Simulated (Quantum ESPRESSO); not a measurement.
# 1T-BiTeBr, 1 layer: a series in biaxial strain, part 2 of 10

Wanted: a table for 1T-BiTeBr, 1 layer against biaxial strain, and what can be fitted to it.

Quantum ESPRESSO 7.5; plane-wave DFT, PBE, GBRV ultrasoft pseudopotentials.

So far. Step 2 (Variable-cell relaxation of the reference):  The last row is no step: it is a fresh SCF in the final cell with a new plane-wave basis, +0 meV from the row before.

### Step 3. Relaxing the ions, -4 %

Contents of m0.relax.in:

```
&control
  prefix = 'm0.relax'
  outdir = './out'
  pseudo_dir = './pseudo'
  nstep = 40
  forc_conv_thr = 0.0003
  calculation = 'relax'
  tstress = .true.
/
&system
  ibrav = 0
  nat = 3
  ntyp = 3
  ecutwfc = 50
  ecutrho = 250
  occupations = 'smearing'
  smearing = 'fd'
  degauss = 0.002
/
&electrons
  conv_thr = 1e-09
  mixing_beta = 0.4
  electron_maxstep = 120
  mixing_mode = 'plain'
/
&ions
/
ATOMIC_SPECIES
  Br  79.9040  br_pbe_v1.4.uspp.F.UPF
  Bi  208.9804  bi_pbe_v1.uspp.F.UPF
  Te  127.6000  te_pbe_v1.uspp.F.UPF
CELL_PARAMETERS angstrom
  4.16974359360000 0.00000000000000 0.00000000000000
  -2.08487179680000 3.61110387936000 0.00000000000000
  0.00000000000000 0.00000000000000 18.11082310000000
ATOMIC_POSITIONS crystal
  Br  0.666666666700 0.333333333300 0.399134818900
  Bi  0.000000000000 0.000000000000 0.499599541000
  Te  0.333333333300 0.666666666700 0.596225239300
K_POINTS automatic
  12 12 1 0 0 0
```

On the command line:

```bash
OMP_NUM_THREADS=1 mpirun -n 4 pw.x -nk 4 -in m0.relax.in > m0.relax.out
```

What it wrote:

```text
[banner, memory and clock lines left out]
Program PWSCF v.7.5 starts
[citation notice left out]

[...]
Message from routine setup:
[...]
bravais-lattice index     =            0
     lattice parameter (alat)  =       7.8797  a.u.
     unit-cell volume          =    1840.2809 (a.u.)^3
     number of atoms/cell      =            3
     number of atomic types    =            3
     number of electrons       =        28.00
     number of Kohn-Sham states=           18
     kinetic-energy cutoff     =      50.0000  Ry
     charge density cutoff     =     250.0000  Ry
     scf convergence threshold =      1.0E-09
     mixing beta               =       0.4000
     number of iterations used =            8  plain     mixing
     energy convergence thresh.=      1.0E-04
     force convergence thresh. =      3.0E-04
     Exchange-correlation= SLA  PW   PBE  PBE
                           (   1   4   3   4   0   0   0)
     nstep                     =           40

[...]
PseudoPot. # 1 for Br read from file:
     ./pseudo/br_pbe_v1.4.uspp.F.UPF
     Pseudo is Ultrasoft + core correction, Zval =  7.0
     Generated by new atomic code, or converted to UPF format
     Using radial grid of  879 points,  6 beta functions with:
                l(1) =   0
                l(2) =   0
                l(3) =   1
                l(4) =   1
                l(5) =   2
                l(6) =   2
     Q(r) pseudized with  8 coefficients,  rinner =    1.100   1.100   1.100
                                                       1.100   1.100

     PseudoPot. # 2 for Bi read from file:
     ./pseudo/bi_pbe_v1.uspp.F.UPF
     Pseudo is Ultrasoft + core correction, Zval = 15.0
     Generated by new atomic code, or converted to UPF format
     Using radial grid of  899 points,  6 beta functions with:
                l(1) =   0
                l(2) =   0
                l(3) =   1
                l(4) =   1
                l(5) =   2
                l(6) =   2
     Q(r) pseudized with  6 coefficients,  rinner =    1.000   1.000   1.000
                                                       1.000   1.000

     PseudoPot. # 3 for Te read from file:
     ./pseudo/te_pbe_v1.uspp.F.UPF
     Pseudo is Ultrasoft + core correction, Zval =  6.0
     Generated by new atomic code, or converted to UPF format
     Using radial grid of  891 points,  5 beta functions with:
                l(1) =   0
                l(2) =   0
                l(3) =   1
                l(4) =   1
                l(5) =   2
     Q(r) pseudized with  6 coefficients,  rinner =    1.800   1.800   1.800
                                                       1.800   1.800

     atomic species   valence    mass     pseudopotential
     Br                7.00    79.90400     Br( 1.00)
     Bi               15.00   208.98040     Bi( 1.00)
     Te                6.00   127.60000     Te( 1.00)

      6 Sym. Ops. (no inversion) found

[...]
number of k points=    19  Fermi-Dirac smearing, width (Ry)=  0.0020
[...]
Dense  grid:   122837 G-vectors     FFT dimensions: (  40,  40, 180)

     Smooth grid:    87917 G-vectors     FFT dimensions: (  36,  36, 160)

     Check: negative core charge=   -0.000001

     Initial potential from superposition of free atoms

     starting charge      26.9997, renormalised to      28.0000

     negative rho (up, down):  4.660E-02 0.000E+00
     Starting wfcs are   17 randomized atomic wfcs +    1 random wfcs

     per-process dynamical memory:    93.5 Mb

     Self-consistent Calculation

     iteration #  1     ecut=    50.00 Ry     beta= 0.40
     Davidson diagonalization with overlap
     ethr =  1.00E-02,  avg # of iterations =  5.9

     negative rho (up, down):  4.452E-02 0.000E+00

     total energy              =    -258.66366860 Ry
     estimated scf accuracy    <       0.31168198 Ry

     iteration #  2     ecut=    50.00 Ry     beta= 0.40
[...]
negative rho (up, down):  4.476E-02 0.000E+00

[...]
total energy              =    -258.65694242 Ry
     estimated scf accuracy    <       0.35215355 Ry

     iteration #  3     ecut=    50.00 Ry     beta= 0.40
[...]
negative rho (up, down):  4.475E-02 0.000E+00

[...]
total energy              =    -258.70859465 Ry
     estimated scf accuracy    <       0.11205448 Ry

     iteration #  4     ecut=    50.00 Ry     beta= 0.40
[...]
negative rho (up, down):  4.481E-02 0.000E+00

[...]
total energy              =    -258.72155874 Ry
     estimated scf accuracy    <       0.00447481 Ry

     iteration #  5     ecut=    50.00 Ry     beta= 0.40
[...]
negative rho (up, down):  4.506E-02 0.000E+00

[...]
total energy              =    -258.72217196 Ry
     estimated scf accuracy    <       0.00059245 Ry

     iteration #  6     ecut=    50.00 Ry     beta= 0.40
[...]
negative rho (up, down):  4.506E-02 0.000E+00

[...]
total energy              =    -258.72226919 Ry
     estimated scf accuracy    <       0.00025456 Ry

[...]
iteration # 10     ecut=    50.00 Ry     beta= 0.40
[...]
negative rho (up, down):  4.508E-02 0.000E+00

[...]
total energy              =    -258.72228242 Ry
     estimated scf accuracy    <       0.00000002 Ry

     iteration # 11     ecut=    50.00 Ry     beta= 0.40
[...]
negative rho (up, down):  4.508E-02 0.000E+00

[...]
total energy              =    -258.72228249 Ry
     estimated scf accuracy    <       0.00000001 Ry

     iteration # 12     ecut=    50.00 Ry     beta= 0.40
[...]
negative rho (up, down):  4.508E-02 0.000E+00

[...]
total energy              =    -258.72228250 Ry
     estimated scf accuracy    <       0.00000001 Ry

     iteration # 13     ecut=    50.00 Ry     beta= 0.40
[...]
negative rho (up, down):  4.507E-02 0.000E+00

[...]
End of self-consistent calculation

          k = 0.0000 0.0000 0.0000 ( 11003 PWs)   bands (ev):

   -24.0998 -24.0998 -24.0810 -24.0756 -24.0756 -16.1496 -13.6947  -9.6958
    -3.6709  -3.3555  -3.3555  -2.1484  -1.8886  -1.8886   0.1030   1.0379
     1.0379   3.4210

[...]
The total energy is F=E-TS. E is the sum of the following terms:
     one-electron contribution =    -637.26076416 Ry
     hartree contribution      =     324.94435201 Ry
     xc contribution           =    -105.23114775 Ry
     ewald contribution        =     158.82527740 Ry

     convergence has been achieved in  13 iterations

     negative rho (up, down):  4.507E-02 0.000E+00

     Forces acting on atoms (cartesian axes, Ry/au):

     atom    1 type  1   force =     0.00000000    0.00000000   -0.01676483
     atom    2 type  2   force =     0.00000000    0.00000000   -0.00831653
     atom    3 type  3   force =     0.00000000    0.00000000    0.02508137

     Total force =     0.031294     Total SCF correction =     0.000063

     Computing stress (Cartesian axis) and pressure

     negative rho (up, down):  4.507E-02 0.000E+00
          total   stress  (Ry/bohr**3)                   (kbar)     P=       14.31
   0.00010791  -0.00000000   0.00000000           15.87       -0.00        0.00
   0.00000000   0.00010791  -0.00000000            0.00       15.87       -0.00
   0.00000000  -0.00000000   0.00007601            0.00       -0.00       11.18

     BFGS Geometry Optimization
     Energy error            =      9.8E-04 Ry
     Gradient error          =      2.5E-02 Ry/Bohr

     number of scf cycles    =   1
     number of bfgs steps    =   0

     energy             new  =    -258.7222824986 Ry

     new trust radius        =       0.0250813669 bohr
     new conv_thr            =       0.0000000010 Ry

ATOMIC_POSITIONS (crystal)
Br               0.6666666667        0.3333333333        0.3986449699
Bi               0.0000000000        0.0000000000        0.4993565416
Te               0.3333333333        0.6666666667        0.5969580877

[...]
NEW-OLD atomic charge density approx. for the potential

     Check: negative core charge=   -0.000001

     negative rho (up, down):  4.485E-02 0.000E+00

     per-process dynamical memory:   100.3 Mb

[...]
!    total energy              =    -258.72316474 Ry
[...]
Total force =     0.025361     Total SCF correction =     0.000035
[...]
number of bfgs steps    =   1
[...]
energy             new  =    -258.7231647418 Ry
[...]
WARNING: bfgs curvature condition failed, Theta= 0.998
     new trust radius        =       0.0275895036 bohr
[...]
!    total energy              =    -258.72396372 Ry
[...]
Total force =     0.019819     Total SCF correction =     0.000006
[...]
number of bfgs steps    =   2
[...]
energy             new  =    -258.7239637202 Ry
[...]
new trust radius        =       0.0413842554 bohr
[...]
!    total energy              =    -258.72484424 Ry
[...]
Total force =     0.013132     Total SCF correction =     0.000005
[...]
number of bfgs steps    =   3
[...]
energy             new  =    -258.7248442385 Ry
[...]
new trust radius        =       0.0620763832 bohr
[...]
!    total energy              =    -258.72544633 Ry
[...]
Total force =     0.008754     Total SCF correction =     0.000019
[...]
number of bfgs steps    =   4
[...]
energy             new  =    -258.7254463312 Ry
[...]
new trust radius        =       0.0150061324 bohr
[...]
!    total energy              =    -258.72552065 Ry
[...]
Total force =     0.006670     Total SCF correction =     0.000014
[...]
number of bfgs steps    =   5
[...]
energy             new  =    -258.7255206526 Ry
[...]
new trust radius        =       0.0158046800 bohr
[...]
!    total energy              =    -258.72558415 Ry
[...]
Total force =     0.001835     Total SCF correction =     0.000007
[...]
number of bfgs steps    =   6
[...]
energy             new  =    -258.7255841495 Ry
[...]
new trust radius        =       0.0034223250 bohr
[...]
Self-consistent Calculation

     iteration #  1     ecut=    50.00 Ry     beta= 0.40
     Davidson diagonalization with overlap
     ethr =  1.00E-06,  avg # of iterations =  3.0

     Threshold (ethr) on eigenvalues was too large:
     Diagonalizing with lowered threshold

     Davidson diagonalization with overlap
     ethr =  7.49E-09,  avg # of iterations =  3.6

     negative rho (up, down):  4.505E-02 0.000E+00

     total energy              =    -258.72558841 Ry
     estimated scf accuracy    <       0.00000152 Ry

[...]
iteration #  8     ecut=    50.00 Ry     beta= 0.40
[...]
negative rho (up, down):  4.504E-02 0.000E+00

[...]
End of self-consistent calculation

          k = 0.0000 0.0000 0.0000 ( 11003 PWs)   bands (ev):

   -24.1604 -24.1604 -24.1389 -24.1322 -24.1322 -15.9505 -13.5898  -9.9007
    -3.7221  -3.1478  -3.1478  -2.1917  -1.7535  -1.7535   0.2264   0.9982
     0.9982   3.3856

          k = 0.0000 0.0962 0.0000 ( 10981 PWs)   bands (ev):

   -24.1607 -24.1587 -24.1380 -24.1333 -24.1324 -15.9233 -13.5384  -9.9289
    -3.7560  -3.4089  -3.2144  -2.4347  -1.8354  -1.7788   0.5587   0.9748
     1.1088   3.4915

[...]
the Fermi energy is    -0.7072 ev

!    total energy              =    -258.72558907 Ry
     estimated scf accuracy    <          5.7E-13 Ry
     smearing contrib. (-TS)   =      -0.00000000 Ry
     internal energy E=F+TS    =    -258.72558907 Ry

     The total energy is F=E-TS. E is the sum of the following terms:
     one-electron contribution =    -623.11080333 Ry
     hartree contribution      =     317.85501227 Ry
     xc contribution           =    -105.16490797 Ry
     ewald contribution        =     151.69510996 Ry

     convergence has been achieved in   8 iterations

     negative rho (up, down):  4.504E-02 0.000E+00

     Forces acting on atoms (cartesian axes, Ry/au):

     atom    1 type  1   force =     0.00000000    0.00000000    0.00009987
     atom    2 type  2   force =     0.00000000   -0.00000000    0.00015865
     atom    3 type  3   force =     0.00000000    0.00000000   -0.00025852

     Total force =     0.000319     Total SCF correction =     0.000001

     Computing stress (Cartesian axis) and pressure

     negative rho (up, down):  4.504E-02 0.000E+00
          total   stress  (Ry/bohr**3)                   (kbar)     P=        6.01
   0.00006168   0.00000000   0.00000000            9.07        0.00        0.00
  -0.00000000   0.00006168   0.00000000           -0.00        9.07        0.00
   0.00000000   0.00000000  -0.00000083            0.00        0.00       -0.12

     Energy error            =      4.9E-06 Ry
     Gradient error          =      2.6E-04 Ry/Bohr

     bfgs converged in   8 scf cycles and   7 bfgs steps
     (criteria: energy <  1.0E-04 Ry, force <  3.0E-04 Ry/Bohr)

     End of BFGS Geometry Optimization

     Final energy             =    -258.7255890700 Ry

     File ./out/m0.relax.bfgs deleted, as requested
Begin final coordinates

ATOMIC_POSITIONS (crystal)
Br               0.6666666667        0.3333333333        0.3942060608
Bi              -0.0000000000       -0.0000000000        0.4998361116
Te               0.3333333333        0.6666666667        0.6009174268
End final coordinates

[...]
```

Run time: 2.8 min. Hardware: 4 MPI ranks of Arm Neoverse V2, shared host; peak memory 0.84 GiB.

Relaxation path:

```
step  energy less that of the first step (eV)  largest force (eV/Å)
   1                                   0.0000                0.6449
   2                                  -0.0120                0.5024
   3                                  -0.0229                0.3613
   4                                  -0.0349                0.2728
   5                                  -0.0430                0.1814
   6                                  -0.0441                0.1400
   7                                  -0.0449                0.0347
   8                                  -0.0450                0.0066
```

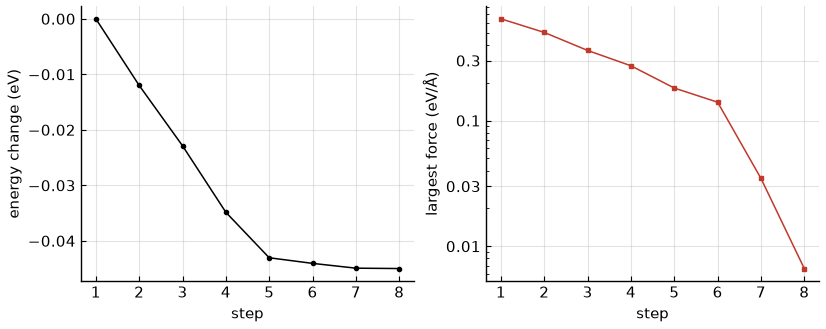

Energy and largest force along the relaxation.

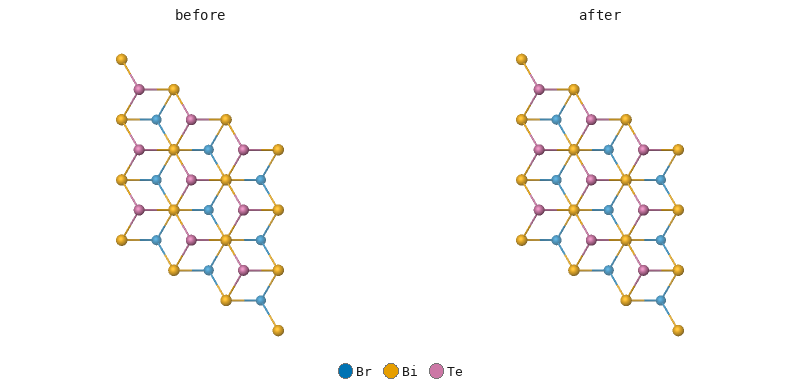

The structure before and after the relaxation, drawn at the same scale.

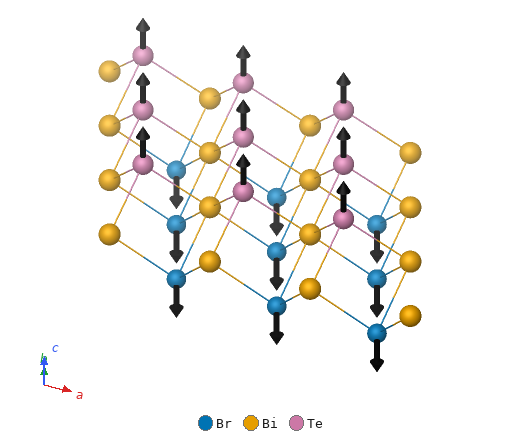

Displacements in the relaxation, exaggerated; the longest in the cell stands for 0.09 Å. 3×3×1 cells are drawn. Some periodic images of atoms are drawn too.

The atoms that moved most (Å):

```
atom     dx     dy      dz  length
 Br1  0.000  0.000  -0.089   0.089
 Te3  0.000  0.000   0.085   0.085
```

The relaxed structure:

```cif
data_structure
_symmetry_space_group_name_H-M 'P 1'
_symmetry_Int_Tables_number 1
_cell_length_a 4.1697
_cell_length_b 4.1697
_cell_length_c 18.1108
_cell_angle_alpha 90.000
_cell_angle_beta 90.000
_cell_angle_gamma 120.000
_cell_volume 272.70
loop_
_atom_site_label
_atom_site_type_symbol
_atom_site_fract_x
_atom_site_fract_y
_atom_site_fract_z
_atom_site_occupancy
Br1 Br 0.66667 0.33333 0.39421 1
Bi2 Bi 0.00000 0.00000 0.49984 1
Te3 Te 0.33333 0.66667 0.60092 1
```

The relaxation lowers the energy by 15 meV an atom.

Read from the output:

* free energy: -3520.1410 eV
* Fermi energy: -0.7072 eV

[end of part 2 of 10]

[Logs are printed without paths, hosts, clocks, repeated set-up lines and the standing remarks that a program may print on its own settings, such as how far it seeks lower states.]

[Hosts, paths, dates, database ids (printed as entryN), source tags and the programs' standing remarks are cut or masked in the printed files.]

[Maps of the electrostatic potential energy from the unnamed code leave out the sawtooth potential of an applied field or a dipole correction, so their vacuum need not be flat; planar profiles and work functions include it.]
